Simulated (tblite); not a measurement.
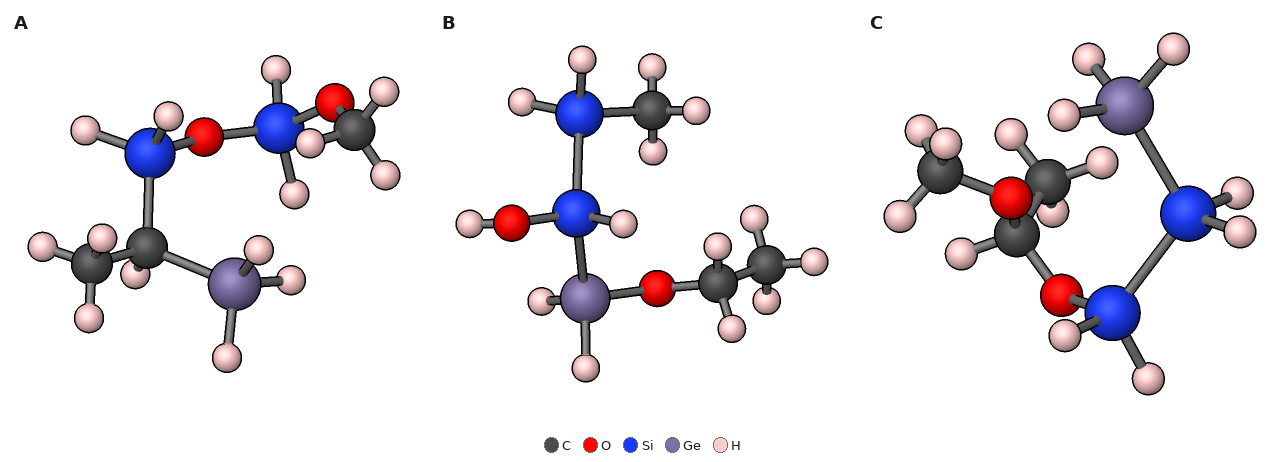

Figure made from data computed with tblite.

**Match each picture to its SMILES.**
(1) CO[SiH2]O[SiH2][C@H](C)[GeH3]
(2) CO[C@@H](C)O[SiH2][SiH2][GeH3]
(3) CC[O][GeH2][Si@H](O)[SiH2]C

A is (1), B is (3), C is (2).

Timing: 3 timed runs behind this (inputs of 22 atoms) took 2 to 2.1 s of wall time each, on one thread of Arm Neoverse N1. The hosts were shared with other jobs.
